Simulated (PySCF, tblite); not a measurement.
# B₂F₄: changes of charge, part 3 of 4

tblite 0.8.0 and PySCF 2.14.0. Atoms count from 0. Earlier steps stand in the parts before.

## Step 19: Relaxing the molecule at PBE0-D3(BJ)/ma-def2-SVP

This step treats B2F4− (doublet), labelled `FB(F)[B-](F)F` (the label fixes atoms and charge, not where charge and spin sit).

Job settings and geometry (Å):

```
{"job": {"xc": "PBE0", "basis": "ma-def2-SVP", "d3": "d3bj", "grid": 1, "kind": "geom"}, "charge": -1, "multiplicity": 2}
F      0.094345    -1.227613     1.527331
B      0.050730    -0.048286     0.766684
F      0.111173     1.027095     1.667141
B     -0.048587     0.050140    -0.793394
F     -0.111388    -1.024446    -1.695489
F     -0.092239     1.230555    -1.552221
```

The program printed:

```text
step   0  E = -448.55676958  max force = 0.055193
step   1  E = -448.55890301  max force = 0.010331
step   2  E = -448.55957303  max force = 0.007138
step   3  E = -448.56043341  max force = 0.003374
step   4  E = -448.56044788  max force = 0.002414
step   5  E = -448.56053930  max force = 0.000230
step   6  E = -448.56054005  max force = 0.000213
optimisation converged
```

Wall time 35 s (1 thread of Arm Neoverse V1, shared host).

Step by step:

```csv
step,energy from step 0 (eV),largest force component (eV/Å)
0,0.0000,2.8381
1,-0.0581,0.5312
2,-0.0763,0.3671
3,-0.0997,0.1735
4,-0.1001,0.1241
5,-0.1026,0.0118
6,-0.1026,0.0110
```

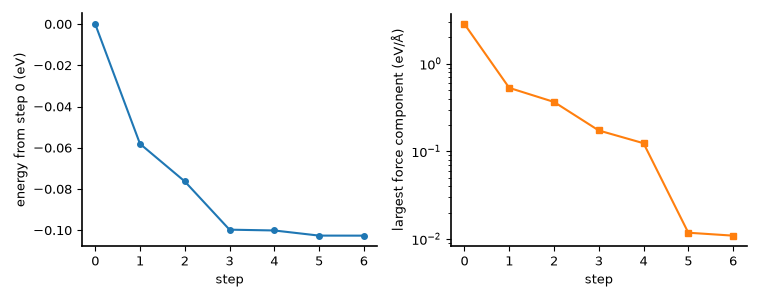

Energy and force, step by step.

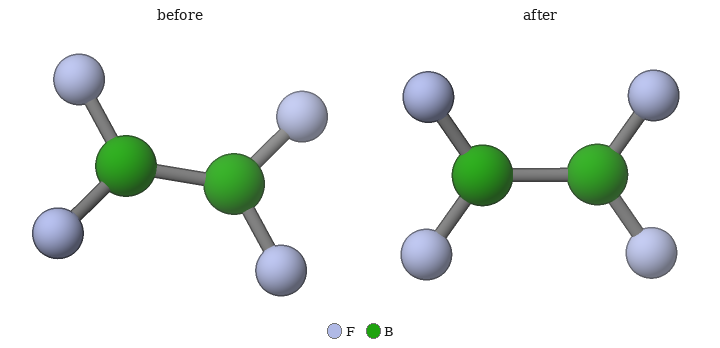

The geometry before (left) and after (right).

Close pairs (by a distance rule), those that changed most:

```csv
bond,before (Å),after (Å),change (Å)
B1–B3,1.566,1.637,+0.070
B3–F4,1.404,1.385,-0.020
F0–B1,1.404,1.384,-0.020
B3–F5,1.404,1.384,-0.020
B1–F2,1.404,1.385,-0.019
```

The next job starts from the end point, and lists it.

```csv
at the end point,value
point group (found at 0.08 Å tolerance),D2h
"rotational constants (GHz, main isotopes)","5.123, 2.402, 1.635"
⟨S²⟩,0.753
```

## Step 20: Harmonic vibrations (B2F4− (doublet), FB(F)[B-](F)F): PBE0-D3(BJ)/ma-def2-SVP

Job settings and geometry (Å):

```
{"job": {"xc": "PBE0", "basis": "ma-def2-SVP", "d3": "d3bj", "grid": 2, "kind": "hessian"}, "charge": -1, "multiplicity": 2}
F      0.459098     0.659833     1.783272
B     -0.002411    -0.180204     0.784636
F     -0.468469    -1.369250     1.319317
B      0.003698     0.183207    -0.811073
F      0.472065     1.370693    -1.347185
F     -0.459771    -0.656910    -1.808900
```

The program printed:

```text
coarse grid: 6520 points
cycle   1  E = -448.4137240574  dE =  3.803e-01  |g| = 5.380e-01  |ddm| = 2.000e+00
cycle   2  E = -448.3151323940  dE =  9.859e-02  |g| = 7.942e-01  |ddm| = 1.069e+00
cycle   3  E = -448.5125455971  dE = -1.974e-01  |g| = 2.706e-02  |ddm| = 6.005e-01
cycle   4  E = -448.5129443095  dE = -3.987e-04  |g| = 8.658e-03  |ddm| = 5.829e-02
cycle   5  E = -448.5129932503  dE = -4.894e-05  |g| = 1.702e-03  |ddm| = 2.395e-02
cycle   6  E = -448.5129951725  dE = -1.922e-06  |g| = 3.370e-04  |ddm| = 4.870e-03
final grid: 68832 points
cycle   7  E = -448.5606449051  dE = -3.350e-05  |g| = 2.644e-03  |ddm| = 2.704e-02
cycle   8  E = -448.5606442920  dE =  6.132e-07  |g| = 3.149e-03  |ddm| = 4.748e-03
cycle   9  E = -448.5606472897  dE = -2.998e-06  |g| = 3.579e-04  |ddm| = 2.200e-03
cycle  10  E = -448.5606473500  dE = -6.032e-08  |g| = 1.030e-04  |ddm| = 8.550e-04
cycle  11  E = -448.5606473577  dE = -7.675e-09  |g| = 1.826e-05  |ddm| = 3.425e-04
cycle  12  E = -448.5606473582  dE = -4.994e-10  |g| = 1.656e-05  |ddm| = 1.092e-04
cycle  13  E = -448.5606473583  dE = -1.179e-10  |g| = 3.744e-06  |ddm| = 2.901e-05
cycle  14  E = -448.5606473583  dE = -1.455e-11  |g| = 5.104e-07  |ddm| = 2.044e-05
converged SCF energy = -448.5606473583

mode    cm-1
  1     117.2
  2     140.8
  3     322.6
  4     348.0
  5     390.0
  6     458.5
  7     487.1
  8     631.3
  9     999.8
 10    1121.8
 11    1126.6
 12    1362.0
ZPE 44.894  H(298)-E 63.111  G(298)-E -32.665 kJ/mol  S 321.23 J/(mol K)
```

Run time: 2.7 min. Hardware: 1 thread of Arm Neoverse V1, shared host; peak memory 1.8 GiB.

Zero-point energy 44.89 kJ/mol (xTB gave 40.33).

## Step 21: Single point (B₂F₄): wB97X-D3(BJ)/ma-def2-TZVP

Geometry: PBE0-D3(BJ)/ma-def2-SVP, that of another charge or spin state.

Job settings and geometry (Å):

```
{"job": {"kind": "sp", "xc": "wB97X", "basis": "ma-def2-TZVP", "d3": "d3bj", "grid": 2}, "charge": 0, "multiplicity": 1}
F      0.459098     0.659833     1.783272
B     -0.002411    -0.180204     0.784636
F     -0.468469    -1.369250     1.319317
B      0.003698     0.183207    -0.811073
F      0.472065     1.370693    -1.347185
F     -0.459771    -0.656910    -1.808900
```

The program printed:

```text
coarse grid: 6520 points
cycle   1  E = -449.3385857959  dE =  5.795e-01  |g| = 1.023e+00  |ddm| = 1.807e+00
cycle   2  E = -449.3003756173  dE =  3.821e-02  |g| = 1.295e+00  |ddm| = 1.209e+00
cycle   3  E = -449.5371873570  dE = -2.368e-01  |g| = 5.125e-02  |ddm| = 5.325e-01
cycle   4  E = -449.5379063198  dE = -7.190e-04  |g| = 1.480e-02  |ddm| = 6.634e-02
cycle   5  E = -449.5379764288  dE = -7.011e-05  |g| = 1.923e-03  |ddm| = 2.385e-02
cycle   6  E = -449.5379781397  dE = -1.711e-06  |g| = 3.117e-04  |ddm| = 3.326e-03
final grid: 68832 points
cycle   7  E = -449.5371450487  dE = -1.167e-04  |g| = 1.452e-02  |ddm| = 3.752e-02
cycle   8  E = -449.5371392944  dE =  5.754e-06  |g| = 1.594e-02  |ddm| = 1.195e-02
cycle   9  E = -449.5371715840  dE = -3.229e-05  |g| = 5.090e-04  |ddm| = 5.759e-03
cycle  10  E = -449.5371716655  dE = -8.151e-08  |g| = 1.802e-04  |ddm| = 5.687e-04
cycle  11  E = -449.5371716762  dE = -1.063e-08  |g| = 3.151e-05  |ddm| = 2.019e-04
cycle  12  E = -449.5371716768  dE = -6.263e-10  |g| = 1.899e-05  |ddm| = 6.662e-05
converged SCF energy = -449.5371716768
```

Wall time 8.4 s (1 thread of Arm Neoverse V1, shared host); peak memory 0.65 GiB.

## Step 22: Single point (B2F4− (doublet), FB(F)[B-](F)F): wB97X-D3(BJ)/ma-def2-TZVP

Geometry: PBE0-D3(BJ)/ma-def2-SVP.

Job settings and geometry (Å):

```
{"job": {"kind": "sp", "xc": "wB97X", "basis": "ma-def2-TZVP", "d3": "d3bj", "grid": 2}, "charge": -1, "multiplicity": 2}
F      0.459098     0.659833     1.783272
B     -0.002411    -0.180204     0.784636
F     -0.468469    -1.369250     1.319317
B      0.003698     0.183207    -0.811073
F      0.472065     1.370693    -1.347185
F     -0.459771    -0.656910    -1.808900
```

The program printed:

```text
final grid: 68832 points
cycle   1  E = -449.5733381651  dE = -2.374e-02  |g| = 1.001e-01  |ddm| = 3.937e-01
cycle   2  E = -449.5766928739  dE = -3.355e-03  |g| = 4.958e-02  |ddm| = 1.503e-01
cycle   3  E = -449.5776164264  dE = -9.236e-04  |g| = 1.282e-02  |ddm| = 4.068e-02
cycle   4  E = -449.5776730218  dE = -5.660e-05  |g| = 3.039e-03  |ddm| = 7.730e-03
cycle   5  E = -449.5776939512  dE = -2.093e-05  |g| = 8.977e-04  |ddm| = 1.015e-02
cycle   6  E = -449.5776988439  dE = -4.893e-06  |g| = 3.771e-04  |ddm| = 4.976e-03
cycle   7  E = -449.5776998013  dE = -9.574e-07  |g| = 8.647e-05  |ddm| = 2.833e-03
cycle   8  E = -449.5776998463  dE = -4.506e-08  |g| = 3.910e-05  |ddm| = 6.837e-04
cycle   9  E = -449.5776998480  dE = -1.623e-09  |g| = 1.679e-05  |ddm| = 1.074e-04
converged SCF energy = -449.5776998480
```

It took 15 s on 1 thread of Arm Neoverse V1, shared host; peak memory 0.77 GiB.

## Step 23: Single point (B₂F₄− (doublet), FB(F)[B-](F)F): wB97X-D3(BJ)/ma-def2-TZVP in acetonitrile

Geometry: PBE0-D3(BJ)/ma-def2-SVP.

Job settings and geometry (Å):

```
{"job": {"kind": "sp", "xc": "wB97X", "basis": "ma-def2-TZVP", "d3": "d3bj", "grid": 2, "solvent": "acetonitrile"}, "charge": -1, "multiplicity": 2}
F      0.459098     0.659833     1.783272
B     -0.002411    -0.180204     0.784636
F     -0.468469    -1.369250     1.319317
B      0.003698     0.183207    -0.811073
F      0.472065     1.370693    -1.347185
F     -0.459771    -0.656910    -1.808900
```

The program printed:

```text
final grid: 68832 points
cycle   1  E = -449.6606326737  dE = -4.693e-04  |g| = 5.868e-03  |ddm| = 1.208e-01
cycle   2  E = -449.6607129337  dE = -8.026e-05  |g| = 2.305e-03  |ddm| = 3.212e-02
cycle   3  E = -449.6607310855  dE = -1.815e-05  |g| = 1.390e-03  |ddm| = 9.402e-03
cycle   4  E = -449.6607376397  dE = -6.554e-06  |g| = 6.882e-04  |ddm| = 6.488e-03
cycle   5  E = -449.6607382942  dE = -6.545e-07  |g| = 2.051e-04  |ddm| = 1.377e-03
cycle   6  E = -449.6607384314  dE = -1.371e-07  |g| = 3.621e-05  |ddm| = 1.307e-03
cycle   7  E = -449.6607384338  dE = -2.397e-09  |g| = 1.105e-05  |ddm| = 1.587e-04
converged SCF energy = -449.6607384338
```

It took 12 s on 1 thread of Arm Neoverse V1, shared host; peak memory 0.75 GiB.

## Step 24: Changes of charge: wB97X-D3(BJ)/ma-def2-TZVP

This step combines the energies above: geometries from PBE0-D3(BJ)/ma-def2-SVP, zero-point and thermal terms from PBE0-D3(BJ)/ma-def2-SVP.

Job settings and geometry (Å):

```
{"job": {"kind": "rx", "dirs": [1, -1], "geom": {"xc": "PBE0", "basis": "ma-def2-SVP", "d3": "d3bj", "grid": 1}, "hess": 1, "level": {"xc": "wB97X", "basis": "ma-def2-TZVP", "d3": "d3bj", "solvents": ["acetonitrile"]}}, "charge": 0, "multiplicity": 1}
F      0.113916    -1.220733     1.466830
B      0.048884    -0.053273     0.857025
F      0.062010     1.026756     1.613852
B     -0.049900     0.055554    -0.869143
F     -0.135152    -1.025710    -1.619294
F     -0.041970     1.220870    -1.486069
```

Output (the driver's rows laid out field by field):

```text
ionisation and electron attachment, wB97X-D3(BJ)/ma-def2-TZVP // PBE0-D3(BJ)/ma-def2-SVP

row 1
  change                  oxidation
  charge                  1
  multiplicity            2
  vertical_ev             13.0465
  vertical_s2             0.754
  formula                 B2F4
  smiles                  FB=[F+].F[B]F
  kept                    no
  pieces                  2
  point_group             D2h
  adiabatic_electronic_ev 11.713
  adiabatic_ev            11.6974
  free_energy_ev          11.661
  s2                      0.752
  bonds_moved             1 3 1.732 2.1; 0 1 1.319 1.265; 3 4 1.319 1.265; 1 2 1.319 1.265
  spin_on                 3 B 0.329; 1 B 0.328; 2 F 0.086; 4 F 0.086
  charge_moved            1 B 0.246; 3 B 0.246; 0 F 0.127; 2 F 0.127
  vertical_back_ev        9.8522
  relaxation_parent_ev    1.8608
  relaxation_ion_ev       1.3335
  reorganisation_ev       3.1943
  solution                solvent acetonitrile, absolute_potential_v 9.1894, solvation_parent_kj -11.31, solvation_ion_kj -249.79

row 2
  change                  reduction
  charge                  -1
  multiplicity            2
  vertical_ev             0.1366
  vertical_s2             0.752
  formula                 B2F4
  smiles                  FB(F)[B-](F)F
  kept                    yes
  pieces                  1
  point_group             D2h
  adiabatic_electronic_ev 0.6244
  adiabatic_ev            0.6828
  free_energy_ev          0.6942
  s2                      0.752
  bonds_moved             1 3 1.732 1.637; 3 4 1.319 1.385; 3 5 1.319 1.384; 1 2 1.319 1.385
  spin_on                 3 B 0.415; 1 B 0.415
  charge_moved            3 B -0.299; 1 B -0.299; 5 F -0.101; 2 F -0.101
  vertical_back_ev        1.1028
  relaxation_parent_ev    0.4784
  relaxation_ion_ev       0.4879
  reorganisation_ev       0.9663
  solution                solvent acetonitrile, absolute_potential_v 2.8365, solvation_parent_kj -11.31, solvation_ion_kj -218.02
```

Run time: 9.9 min. Hardware: 1 thread of Arm Neoverse V1, shared host; peak memory 0.75 GiB.

Energy taken up on oxidation, or given off on reduction (eV; adiabatic with zero-point energy):

```csv
change,product,vertical,adiabatic,free energy,reorganisation,⟨S²⟩
oxidation (multiplicity 2),"B2F4 (held by a long bond, 2.10 Å)",13.05,11.70,11.66,3.19,0.75
reduction (multiplicity 2),FB(F)[B-](F)F,0.14,0.68,0.69,0.97,0.75
```

On oxidation to multiplicity 2 charge changes most on B1 (+0.25 e), B3 (+0.25 e), F0 (+0.13 e); the spin sits on B3 (0.33), B1 (0.33), F2 (0.09); the bond B1–B3 goes from 1.732 to 2.100 Å; the absolute potential is 9.19 V in acetonitrile.

On reduction to multiplicity 2 charge changes most on B3 (-0.30 e), B1 (-0.30 e), F5 (-0.10 e); the spin sits on B3 (0.41), B1 (0.41); the bond B1–B3 goes from 1.732 to 1.637 Å; the absolute potential is 2.84 V in acetonitrile.

## Step 25: Single point (B₂F₄): LC-wPBE/def2-SVPD

Geometry: PBE0-D3(BJ)/ma-def2-SVP.

Job settings and geometry (Å):

```
{"job": {"kind": "sp", "xc": "LC-wPBE", "basis": "def2-SVPD", "grid": 2, "scf": {"diis_space": 4}}, "charge": 0, "multiplicity": 1}
F      0.113916    -1.220733     1.466830
B      0.048884    -0.053273     0.857025
F      0.062010     1.026756     1.613852
B     -0.049900     0.055554    -0.869143
F     -0.135152    -1.025710    -1.619294
F     -0.041970     1.220870    -1.486069
```

The program printed:

```text
final grid: 68832 points
cycle   1  E = -448.5698543827  dE =  7.472e-01  |g| = 8.880e-01  |ddm| = 3.219e+00
cycle   2  E = -448.5815801081  dE = -1.173e-02  |g| = 9.780e-01  |ddm| = 1.444e+00
cycle   3  E = -448.7264398052  dE = -1.449e-01  |g| = 5.143e-02  |ddm| = 6.490e-01
cycle   4  E = -448.7271444439  dE = -7.046e-04  |g| = 1.300e-02  |ddm| = 1.019e-01
cycle   5  E = -448.7272172377  dE = -7.279e-05  |g| = 1.409e-03  |ddm| = 3.092e-02
cycle   6  E = -448.7272186343  dE = -1.397e-06  |g| = 2.986e-04  |ddm| = 6.190e-03
cycle   7  E = -448.7272186911  dE = -5.682e-08  |g| = 1.065e-04  |ddm| = 1.499e-03
cycle   8  E = -448.7272186931  dE = -1.995e-09  |g| = 6.553e-05  |ddm| = 1.696e-04
converged SCF energy = -448.7272186931
```

Wall time 6 s (1 thread of Arm Neoverse V1, shared host); peak memory 0.55 GiB.

## Step 26: Single point (B2F4+ (doublet)): LC-wPBE/def2-SVPD

Geometry: PBE0-D3(BJ)/ma-def2-SVP, that of another charge or spin state.

Job settings and geometry (Å):

```
{"job": {"kind": "sp", "xc": "LC-wPBE", "basis": "def2-SVPD", "grid": 2, "scf": {"diis_space": 4}}, "charge": 1, "multiplicity": 2}
F      0.113916    -1.220733     1.466830
B      0.048884    -0.053273     0.857025
F      0.062010     1.026756     1.613852
B     -0.049900     0.055554    -0.869143
F     -0.135152    -1.025710    -1.619294
F     -0.041970     1.220870    -1.486069
```

The program printed:

```text
final grid: 68832 points
cycle   1  E = -448.0084262313  dE =  1.309e+00  |g| = 6.728e-01  |ddm| = 2.244e+00
cycle   2  E = -448.0271088366  dE = -1.868e-02  |g| = 8.007e-01  |ddm| = 1.483e+00
cycle   3  E = -448.2387043367  dE = -2.116e-01  |g| = 7.986e-02  |ddm| = 6.728e-01
cycle   4  E = -448.2413917365  dE = -2.687e-03  |g| = 1.622e-02  |ddm| = 1.071e-01
cycle   5  E = -448.2418848375  dE = -4.931e-04  |g| = 5.152e-03  |ddm| = 4.919e-02
cycle   6  E = -448.2419474815  dE = -6.264e-05  |g| = 1.791e-03  |ddm| = 1.649e-02
cycle   7  E = -448.2419553009  dE = -7.819e-06  |g| = 5.293e-04  |ddm| = 6.788e-03
cycle   8  E = -448.2419555248  dE = -2.238e-07  |g| = 4.783e-04  |ddm| = 1.078e-03
cycle   9  E = -448.2419556422  dE = -1.175e-07  |g| = 1.349e-04  |ddm| = 5.418e-04
cycle  10  E = -448.2419556496  dE = -7.406e-09  |g| = 7.439e-05  |ddm| = 3.024e-04
converged SCF energy = -448.2419556496
```

Wall time 11 s (1 thread of Arm Neoverse V1, shared host); peak memory 0.61 GiB.

## Step 27: Single point (B₂F₄): LC-wPBE/def2-SVPD

Geometry: PBE0-D3(BJ)/ma-def2-SVP, that of another charge or spin state.

Job settings and geometry (Å):

```
{"job": {"kind": "sp", "xc": "LC-wPBE", "basis": "def2-SVPD", "grid": 2, "scf": {"diis_space": 4}}, "charge": 0, "multiplicity": 1}
F      0.012356    -1.180970     1.488138
B      0.010373     0.003474     1.044160
F      0.016986     1.191607     1.479482
B     -0.011552    -0.002538    -1.055589
F     -0.011502    -1.189930    -1.492532
F     -0.018866     1.181826    -1.500455
```

The program printed:

```text
final grid: 68832 points
cycle   1  E = -448.5207348479  dE =  8.828e-01  |g| = 8.245e-01  |ddm| = 4.060e+00
cycle   2  E = -448.5454914357  dE = -2.476e-02  |g| = 8.555e-01  |ddm| = 1.458e+00
cycle   3  E = -448.6538604749  dE = -1.084e-01  |g| = 5.251e-02  |ddm| = 5.859e-01
cycle   4  E = -448.6547576274  dE = -8.972e-04  |g| = 1.384e-02  |ddm| = 1.100e-01
cycle   5  E = -448.6548612364  dE = -1.036e-04  |g| = 2.237e-03  |ddm| = 5.254e-02
cycle   6  E = -448.6548661414  dE = -4.905e-06  |g| = 5.806e-04  |ddm| = 1.992e-02
cycle   7  E = -448.6548664680  dE = -3.266e-07  |g| = 2.125e-04  |ddm| = 5.974e-03
cycle   8  E = -448.6548664829  dE = -1.484e-08  |g| = 1.454e-04  |ddm| = 7.330e-04
cycle   9  E = -448.6548664875  dE = -4.560e-09  |g| = 2.490e-05  |ddm| = 2.039e-04
converged SCF energy = -448.6548664875
```

Run time: 6.7 s. Hardware: 1 thread of Arm Neoverse V1, shared host; peak memory 0.55 GiB.

(Continued in part 4 of 4.)
